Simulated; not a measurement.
# N on Ru(0001): change of the work function, part 2 of 4

Aim: the work function of Ru(0001) at several coverages of N (fcc site), and the dipole that each adsorbate carries.

Plane-wave DFT, PBE, built-in PAW.

So far, work function, upper face (eV): step 2 (the clean slab) 5.05.

## Step 3: The covered slab, k-mesh 4×4×1, coverage 0.111 ML

System of this step: N/Ru(0001). The cell holds 37 atoms: 36 Ru and 1 N. Cell: a = 8.100 Å, b = 8.100 Å, c = 25.983 Å, α = 90.0°, β = 90.0°, γ = 60.0°. Vacuum lies along c.

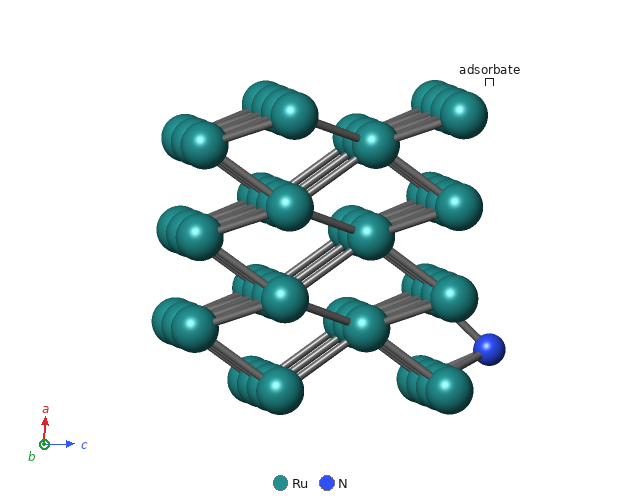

The cell of this step (ruthenium teal, nitrogen blue). Bonds to atoms that aren't drawn are left out. Some periodic images of atoms are drawn too.

The clean slab as it ended is repeated in the plane and the adsorbate is set on one face; the cell's size fixes the coverage, and the k-mesh shrinks with it to keep the sampling density about even. Adsorbate and upper layers relax, since the dipole depends on the height.

input.yaml

```yaml
crystal:
  lattice:
    - [8.1, 0.0, 0.0]
    - [4.05, 7.0148057706, 0.0]
    - [0.0, 0.0, 25.9830787764]
  atoms:
    - { symbol: Ru, position: [0.2222222222, 0.2222222222, 0.3463792754] }
    - { symbol: Ru, position: [0.0, 0.0, 0.4286789913] }
    - { symbol: Ru, position: [0.2222222222, 0.2222222222, 0.511724914] }
    - { symbol: Ru, position: [0.0, 0.0, 0.5919740069] }
    - { symbol: Ru, position: [0.2222222222, 0.5555555556, 0.3463792754] }
    - { symbol: Ru, position: [0.0, 0.3333333333, 0.4286789913] }
    - { symbol: Ru, position: [0.2222222222, 0.5555555556, 0.511724914] }
    - { symbol: Ru, position: [0.0, 0.3333333333, 0.5919740069] }
    - { symbol: Ru, position: [0.2222222222, 0.8888888889, 0.3463792754] }
    - { symbol: Ru, position: [0.0, 0.6666666667, 0.4286789913] }
    - { symbol: Ru, position: [0.2222222222, 0.8888888889, 0.511724914] }
    - { symbol: Ru, position: [0.0, 0.6666666667, 0.5919740069] }
    - { symbol: Ru, position: [0.5555555556, 0.2222222222, 0.3463792754] }
    - { symbol: Ru, position: [0.3333333333, 0.0, 0.4286789913] }
    - { symbol: Ru, position: [0.5555555556, 0.2222222222, 0.511724914] }
    - { symbol: Ru, position: [0.3333333333, 0.0, 0.5919740069] }
    - { symbol: Ru, position: [0.5555555556, 0.5555555556, 0.3463792754] }
    - { symbol: Ru, position: [0.3333333333, 0.3333333333, 0.4286789913] }
    - { symbol: Ru, position: [0.5555555556, 0.5555555556, 0.511724914] }
    - { symbol: Ru, position: [0.3333333333, 0.3333333333, 0.5919740069] }
    - { symbol: Ru, position: [0.5555555556, 0.8888888889, 0.3463792754] }
    - { symbol: Ru, position: [0.3333333333, 0.6666666667, 0.4286789913] }
    - { symbol: Ru, position: [0.5555555556, 0.8888888889, 0.511724914] }
    - { symbol: Ru, position: [0.3333333333, 0.6666666667, 0.5919740069] }
    - { symbol: Ru, position: [0.8888888889, 0.2222222222, 0.3463792754] }
    - { symbol: Ru, position: [0.6666666667, 0.0, 0.4286789913] }
    - { symbol: Ru, position: [0.8888888889, 0.2222222222, 0.511724914] }
    - { symbol: Ru, position: [0.6666666667, 0.0, 0.5919740069] }
    - { symbol: Ru, position: [0.8888888889, 0.5555555556, 0.3463792754] }
    - { symbol: Ru, position: [0.6666666667, 0.3333333333, 0.4286789913] }
    - { symbol: Ru, position: [0.8888888889, 0.5555555556, 0.511724914] }
    - { symbol: Ru, position: [0.6666666667, 0.3333333333, 0.5919740069] }
    - { symbol: Ru, position: [0.8888888889, 0.8888888889, 0.3463792754] }
    - { symbol: Ru, position: [0.6666666667, 0.6666666667, 0.4286789913] }
    - { symbol: Ru, position: [0.8888888889, 0.8888888889, 0.511724914] }
    - { symbol: Ru, position: [0.6666666667, 0.6666666667, 0.5919740069] }
    - { symbol: "N", position: [0.1111111111, 0.1111111111, 0.6536207246] }
kpoints:
  mp_grid: { grid: [4, 4, 1] }
hamiltonian:
  xc: pbe
scf:
  occupations: { method: fermi_dirac, width: 0.1 }
  convergence: { dr2_threshold: 1.0e-08 }
efield:
  axis: 3
  dipole_correction: true
  ramp_position: 0.97
  ramp_width: 0.06
relax:
  f_tol: 0.02
  max_steps: 60
  constraints:
    - { sites: [0, 1, 4, 5, 8, 9, 12, 13, 16, 17, 20, 21, 24, 25, 28, 29, 32, 33] }
output:
  write_potential: true
  write_density: true
  volumetric_format: npy
```

Command:

```sh
> dft run input.yaml --threads 4 --pin off --max-ram 16384MiB --backend cpu --events-out ev --progress --plain --runs-dir out
```

Numbers of over 12 decimals in the logs are rounded to 6 here.

What it wrote:

```text
[...]
Crystal: 37 atoms, lattice volume = 1476.357 Å³
Basis set: ecut = 420 eV, 28905 PW (Γ), exchange–correlation on 120×120×360 points (8 copies of the dense FFT grid, shifted against one another)
Bands: 349, of which v1, the nominal top of the filled ones, is band 291 counted from 1 (290 counted from 0)
Symmetry: 6 space group operations
[...]
k-points: 4 of 16 (time reversal used)
[...]
SCF iter   1: F=—  HF=-211997.781744 eV  |F-HF|=—  |Δ(HF+E_count)|=         —  Δρ=9.59e-3  dr2=7.23e0  ethr=1.77e-3  p=-0.130 e·Å  D=-1.59e-2 V/Å  ΔV_dip=0.41 eV  dr2_dipole=2.49e-1  V_vac-E_F(+/−)=5.12/4.71 eV  ⟨swp⟩=7.8  Hψ=6005  notcnv=0  defer=2
[...]
SCF iter  10: F=-211997.610796 eV  HF=-211997.610796 eV  |F-HF|=6.17e-8  |Δ(HF+E_count)|=   9.18e-8  Δρ=6.42e-7  dr2=9.51e-9  ethr=1.72e-12  p=-0.160 e·Å  D=-1.96e-2 V/Å  ΔV_dip=0.51 eV  dr2_dipole=1.00e-9  V_vac-E_F(+/−)=5.57/5.07 eV  ⟨swp⟩=8.2  Hψ=10840  notcnv=0
SCF 1 converged in 10 iterations: F = -211997.610796 eV  dr2 = 9.51e-9
[...]
relax step   1: F+E_penalty+E_count = -211997.61079573 eV  Δ(F+E_penalty+E_count) = +0.000e0 eV  max|allowed force component| = 4.132e0 eV/Å  Δτ_max = 0.0000 Å  (10 SCF iters, accepted)
[...]
SCF iter  10: F=-211998.741411 eV  HF=-211998.741411 eV  |F-HF|=2.76e-8  |Δ(HF+E_count)|=   1.16e-7  Δρ=4.65e-7  dr2=4.62e-9  ethr=1.72e-12  p=-0.096 e·Å  D=-1.18e-2 V/Å  ΔV_dip=0.31 eV  dr2_dipole=6.47e-12  V_vac-E_F(+/−)=5.37/5.07 eV  ⟨swp⟩=10.2  Hψ=9833  notcnv=0
SCF 2 converged in 10 iterations: F = -211998.741411 eV  dr2 = 4.62e-9
relax step   2: F+E_penalty+E_count = -211998.74141094 eV  Δ(F+E_penalty+E_count) = -1.131e0 eV  max|allowed force component| = 1.960e0 eV/Å  Δτ_max = 0.1968 Å  (10 SCF iters, accepted)
SCF iter   1: F=—  HF=-211998.993878 eV  |F-HF|=—  |Δ(HF+E_count)|=         —  Δρ=4.42e-3  dr2=2.88e-1  ethr=6.52e-4  p=-0.096 e·Å  D=-1.18e-2 V/Å  ΔV_dip=0.31 eV  dr2_dipole=3.10e-2  V_vac-E_F(+/−)=5.37/5.06 eV  ⟨swp⟩=5.0  Hψ=3504  notcnv=0  defer=3
[...]
SCF iter  10: F=-211998.935649 eV  HF=-211998.935649 eV  |F-HF|=2.60e-8  |Δ(HF+E_count)|=   1.54e-7  Δρ=3.80e-7  dr2=3.89e-9  ethr=1.72e-12  p=-0.041 e·Å  D=-4.98e-3 V/Å  ΔV_dip=0.13 eV  dr2_dipole=1.03e-11  V_vac-E_F(+/−)=5.20/5.07 eV  ⟨swp⟩=10.2  Hψ=9772  notcnv=0
SCF 3 converged in 10 iterations: F = -211998.935649 eV  dr2 = 3.89e-9
[...]
relax step   3: F+E_penalty+E_count = -211998.93564875 eV  Δ(F+E_penalty+E_count) = -1.942e-1 eV  max|allowed force component| = 7.071e-1 eV/Å  Δτ_max = 0.1986 Å  (10 SCF iters, accepted)
[...]
relax step   4: F+E_penalty+E_count = -211998.97128322 eV  Δ(F+E_penalty+E_count) = -3.563e-2 eV  max|allowed force component| = 8.408e-2 eV/Å  Δτ_max = 0.0368 Å  (9 SCF iters, accepted)
[...]
relax step   5: F+E_penalty+E_count = -211998.97455618 eV  Δ(F+E_penalty+E_count) = -3.273e-3 eV  max|allowed force component| = 5.003e-2 eV/Å  Δτ_max = 0.0203 Å  (8 SCF iters, accepted)
SCF iter   1: F=—  HF=-211998.973253 eV  |F-HF|=—  |Δ(HF+E_count)|=         —  Δρ=1.54e-4  dr2=3.06e-4  ethr=1.22e-6  p=-0.039 e·Å  D=-4.78e-3 V/Å  ΔV_dip=0.12 eV  dr2_dipole=1.53e-5  V_vac-E_F(+/−)=5.20/5.07 eV  ⟨swp⟩=3.2  Hψ=2314  notcnv=0  defer=7
[...]
SCF iter   7: F=-211998.974717 eV  HF=-211998.974717 eV  |F-HF|=2.02e-8  |Δ(HF+E_count)|=   9.11e-8  Δρ=2.77e-7  dr2=1.74e-9  ethr=1.72e-12  p=-0.037 e·Å  D=-4.58e-3 V/Å  ΔV_dip=0.12 eV  dr2_dipole=9.40e-11  V_vac-E_F(+/−)=5.19/5.07 eV  ⟨swp⟩=10.0  Hψ=9395  notcnv=0
SCF 6 converged in 7 iterations: F = -211998.974717 eV  dr2 = 1.74e-9
relax step   6: F+E_penalty+E_count = -211998.97471736 eV  Δ(F+E_penalty+E_count) = -1.612e-4 eV  max|allowed force component| = 6.510e-3 eV/Å  Δτ_max = 0.0068 Å  (7 SCF iters, accepted)
NSCF: frozen V_eff on 4 k-points
[...]
SCF converged after 7 iterations
Free energy (F): -211998.974717 eV
[...]
Internal energy: -211997.611543 eV  (E = F + TS)
E sigma→0 (E₀):  -211998.293130 eV
Entropy (-TS):   -1.363174 eV (-36.843 meV/atom)
Fermi energy:    4.477450 eV
Dipole field:    D = -0.004583 V/Å  (p = -0.037389 e·Å, saw-weighted, corrected)
Work function:   Φ+ = 5.1928 eV   Φ− = 5.0737 eV
[...]
--- Forces (eV/Å), atoms counted from 1 ---
  atom   1  Ru    -0.02093692    -0.01208794     0.45397083
  atom   2  Ru    -0.00850333    -0.00490940    -0.32446416
  atom   3  Ru    -0.00080329    -0.00046378     0.00135399
  atom   4  Ru    -0.00126542    -0.00073059    -0.00355163
  atom   5  Ru    -0.07655577     0.04419950     0.58378427
  atom   6  Ru    -0.00000000     0.00981880    -0.32446416
  atom   7  Ru    -0.00060952     0.00035190     0.00003018
  atom   8  Ru     0.00000000     0.00146118    -0.00355163
  atom   9  Ru     0.00000000     0.02417588     0.45397083
  atom  10  Ru     0.11881212    -0.06859621    -0.67673555
  atom  11  Ru    -0.00000000     0.00092756     0.00135399
  atom  12  Ru     0.00016189    -0.00009347    -0.00011775
  atom  13  Ru     0.00000000    -0.08839899     0.58378427
  atom  14  Ru     0.00850333    -0.00490940    -0.32446416
  atom  15  Ru     0.00000000    -0.00070381     0.00003018
  atom  16  Ru     0.00126542    -0.00073059    -0.00355163
  atom  17  Ru     0.07655577     0.04419950     0.58378427
  atom  18  Ru    -0.01602516    -0.00925213    -0.48017582
  atom  19  Ru     0.00060952     0.00035190     0.00003018
  atom  20  Ru    -0.00043440    -0.00025080    -0.00063599
  atom  21  Ru     0.00656548    -0.00379058     0.44529253
  atom  22  Ru    -0.00000000     0.01850426    -0.48017582
  atom  23  Ru    -0.00151632     0.00087545    -0.00092147
  atom  24  Ru    -0.00000000     0.00050160    -0.00063599
  atom  25  Ru     0.02093692    -0.01208794     0.45397083
  atom  26  Ru    -0.00000000     0.13719242    -0.67673555
  atom  27  Ru     0.00080329    -0.00046378     0.00135399
  atom  28  Ru     0.00000000     0.00018693    -0.00011775
  atom  29  Ru     0.00000000     0.00758117     0.44529253
  atom  30  Ru     0.01602516    -0.00925213    -0.48017582
  atom  31  Ru     0.00000000    -0.00175089    -0.00092147
  atom  32  Ru     0.00043440    -0.00025080    -0.00063599
  atom  33  Ru    -0.00656548    -0.00379058     0.44529253
  atom  34  Ru    -0.11881212    -0.06859621    -0.67673555
  atom  35  Ru     0.00151632     0.00087545    -0.00092147
  atom  36  Ru    -0.00016189    -0.00009347    -0.00011775
  atom  37  N      0.00000000    -0.00000000     0.00650983
  max |Σ_I F_I| component: 1.90e-6 eV/Å
--- Band table (eV) ---
  k-point 0: bands = [... 287 lower, 4.6978, 4.6978, 4.7345, 4.7976, 4.8061, 4.8061, 4.8175, 4.8377, ... 54 higher]
  k-point 1: bands = [... 287 lower, 4.3827, 4.4086, 4.4587, 4.4962, 4.5604, 4.5900, 4.6598, 4.7101, ... 54 higher]
  k-point 2: bands = [... 287 lower, 4.2008, 4.3065, 4.3311, 4.4701, 4.5240, 4.5594, 4.6365, 4.6942, ... 54 higher]
  k-point 3: bands = [... 287 lower, 4.2321, 4.2696, 4.3161, 4.4040, 4.4491, 4.4746, 4.5289, 4.5864, ... 54 higher]
--- Relaxed structure (6 steps of the walk, 6 accepted, 0 SCFs on fresh bases) ---
  F+E_penalty+E_count = -211998.97471736 eV   max|allowed force component| = 6.510e-3 eV/Å
  atoms:
    - { symbol: Ru, position: [0.222222, 0.222222, 0.3463792754] }
    - { symbol: Ru, position: [1.1111101403313757e-11, 1.1111101403313755e-11, 0.4286789913] }
    - { symbol: Ru, position: [0.221729, 0.221729, 0.511397] }
    - { symbol: Ru, position: [-0.00317558, -0.00317558, 0.596445] }
    - { symbol: Ru, position: [0.222222, 0.555556, 0.3463792754] }
    - { symbol: Ru, position: [1.1111139786024182e-11, 0.333333, 0.4286789913] }
    - { symbol: Ru, position: [0.220998, 0.556167, 0.511400] }
    - { symbol: Ru, position: [-0.00317558, 0.339684, 0.596445] }
    - { symbol: Ru, position: [0.222222, 0.888889, 0.3463792754] }
    - { symbol: Ru, position: [-2.2222168549745902e-11, 0.666667, 0.4286789913] }
    - { symbol: Ru, position: [0.221729, 0.889875, 0.511397] }
    - { symbol: Ru, position: [0.000874483, 0.666229, 0.591294] }
    - { symbol: Ru, position: [0.555556, 0.222222, 0.3463792754] }
    - { symbol: Ru, position: [0.333333, 1.1111101403313755e-11, 0.4286789913] }
    - { symbol: Ru, position: [0.556167, 0.220998, 0.511400] }
    - { symbol: Ru, position: [0.339684, -0.00317558, 0.596445] }
    - { symbol: Ru, position: [0.555556, 0.555556, 0.3463792754] }
    - { symbol: Ru, position: [0.333333, 0.333333, 0.4286789913] }
    - { symbol: Ru, position: [0.556167, 0.556167, 0.511400] }
    - { symbol: Ru, position: [0.337072, 0.337072, 0.591411] }
    - { symbol: Ru, position: [0.555556, 0.888889, 0.3463792754] }
    - { symbol: Ru, position: [0.333333, 0.666667, 0.4286789913] }
    - { symbol: Ru, position: [0.555855, 0.888739, 0.510945] }
    - { symbol: Ru, position: [0.337072, 0.659190, 0.591411] }
    - { symbol: Ru, position: [0.888889, 0.222222, 0.3463792754] }
    - { symbol: Ru, position: [0.666667, -2.222223468803194e-11, 0.4286789913] }
    - { symbol: Ru, position: [0.889875, 0.221729, 0.511397] }
    - { symbol: Ru, position: [0.666229, 0.000874483, 0.591294] }
    - { symbol: Ru, position: [0.888889, 0.555556, 0.3463792754] }
    - { symbol: Ru, position: [0.666667, 0.333333, 0.4286789913] }
    - { symbol: Ru, position: [0.888739, 0.555855, 0.510945] }
    - { symbol: Ru, position: [0.659190, 0.337072, 0.591411] }
    - { symbol: Ru, position: [0.888889, 0.888889, 0.3463792754] }
    - { symbol: Ru, position: [0.666667, 0.666667, 0.4286789913] }
    - { symbol: Ru, position: [0.888739, 0.888739, 0.510945] }
    - { symbol: Ru, position: [0.666229, 0.666229, 0.591294] }
    - { symbol: N, position: [0.111111, 0.111111, 0.637560] }
```

Wall time 11 min (4 threads of Arm Neoverse V1, shared host); peak memory 8.7 GiB; 34 min of CPU time.

This run has no spin polarisation although its electron count is odd.

Step by step:

```csv
step,energy less that of the first step (eV),largest force component (eV/Å)
1,0.0000,4.1320
2,-1.1306,1.9603
3,-1.3249,0.7071
4,-1.3605,0.0841
5,-1.3638,0.0500
6,-1.3639,0.0065
```

The run keeps the 6 symmetry operations that it works with, so distortions that break them were not tested.

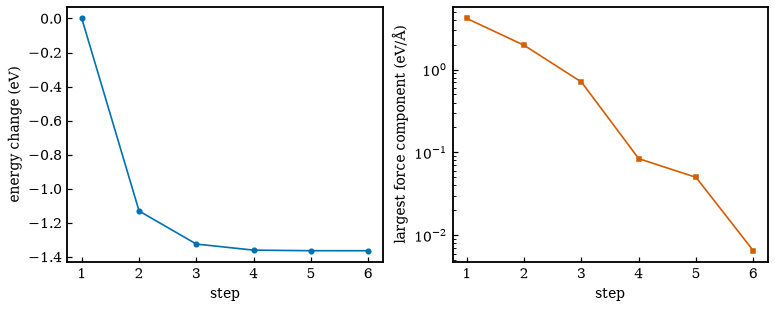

Energy and largest force along the relaxation.

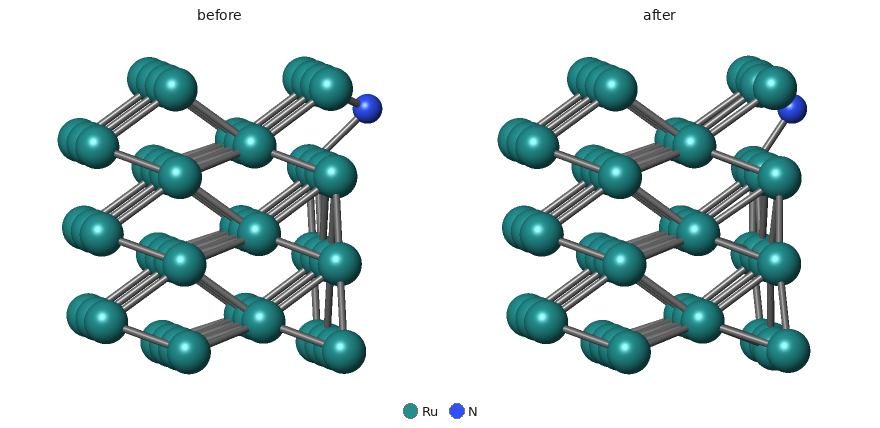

Before and after, at one scale. Bonds to atoms that aren't drawn are left out.

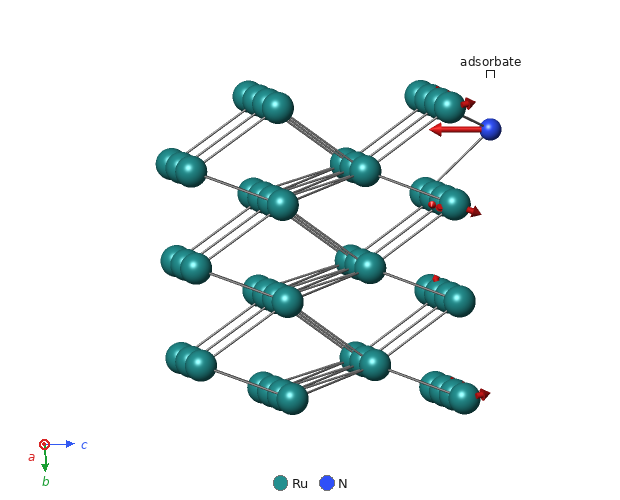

Displacements in the relaxation, exaggerated; the longest in the cell stands for 0.42 Å. Bonds to atoms that aren't drawn are left out. Some periodic images of atoms are drawn too.

The atoms that moved most (Å):

```csv
atom,dx,dy,dz,length
N37,0.000,0.000,-0.417,0.417
Ru4,-0.039,-0.022,0.116,0.124
Ru16,0.039,-0.022,0.116,0.124
Ru8,0.000,0.045,0.116,0.124
Ru24,0.000,-0.052,-0.015,0.054
Ru32,-0.045,0.026,-0.015,0.054
Ru20,0.045,0.026,-0.015,0.054
Ru23,0.002,-0.001,-0.020,0.020
```

The relaxed structure:

```
Ru N
1.0
     8.10000    0.00000    0.00000
     4.05000    7.01481    0.00000
     0.00000    0.00000   25.98308
Ru N
36 1
Cartesian
  2.7000 1.5588 9.0000
  0.0000 0.0000 11.1384
  2.6940 1.5554 13.2877
  -0.0386 -0.0223 15.4975
  4.0500 3.8971 9.0000
  1.3500 2.3383 11.1384
  4.0426 3.9014 13.2877
  1.3500 2.3828 15.4975
  5.4000 6.2354 9.0000
  2.7000 4.6765 11.1384
  5.4000 6.2423 13.2877
  2.7053 4.6735 15.3636
  5.4000 1.5588 9.0000
  2.7000 0.0000 11.1384
  5.4000 1.5503 13.2877
  2.7386 -0.0223 15.4975
  6.7500 3.8971 9.0000
  4.0500 2.3383 11.1384
  6.7574 3.9014 13.2877
  4.0954 2.3645 15.3667
  8.1000 6.2354 9.0000
  5.4000 4.6765 11.1384
  8.1018 6.2343 13.2759
  5.4000 4.6241 15.3667
  8.1000 1.5588 9.0000
  5.4000 0.0000 11.1384
  8.1060 1.5554 13.2877
  5.4000 0.0061 15.3636
  9.4500 3.8971 9.0000
  6.7500 2.3383 11.1384
  9.4500 3.8992 13.2759
  6.7046 2.3645 15.3667
  10.8000 6.2354 9.0000
  8.1000 4.6765 11.1384
  10.7982 6.2343 13.2759
  8.0947 4.6735 15.3636
  1.3500 0.7794 16.5658
```

This step gave:

| Property | Result |
| --- | --- |
| energy at zero smearing | -211998.2931 eV |
| work function, upper face | 5.193 eV |
| work function, lower face | 5.074 eV |
| dipole along the normal | -0.03739 e·Å |
| step between the vacuum levels | 0.1191 eV |

Running mean over 2.138 Å of the planar mean; the ramp of the sawtooth is left out. Table of electron's electrostatic potential energy less the Fermi level by z:

```csv
z (Å),electron's electrostatic potential energy less the Fermi level (eV)
4,5.07
5,5.07
6,4.98
7,3.93
8,-6.26
9,-14.2
10,-14.7
11,-14.8
12,-14.8
13,-14.9
14,-15.0
15,-14.7
16,-12.2
17,1.06
18,4.82
19,5.17
20,5.19
21,5.19
22,5.19
```

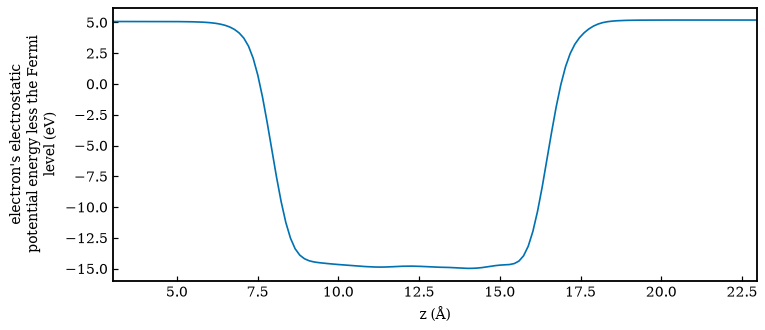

Electron's electrostatic potential energy less the Fermi level, plotted against z.

The relaxation took 6 steps and lowered the energy by 1.4 eV; the largest force on the free atoms ends at 0.0065 eV/Å.

The covered face has 5.19 eV, +0.15 eV against the clean one; the bare back face has moved by -0.00 eV, a measure of how thin the slab is.

(Part 2 of 4 ends here.)

[Logs are printed without paths, hosts, clocks, repeated set-up lines and the standing remarks that a program may print on its own settings, such as how far it seeks lower states.]

[Hosts, paths, dates, database ids (printed as entryN), source tags and the programs' standing remarks are cut or masked in the printed files.]

[Maps of the electrostatic potential energy from the program leave out the sawtooth potential of an applied field or a dipole correction, so their vacuum need not be flat; planar profiles and work functions include it.]
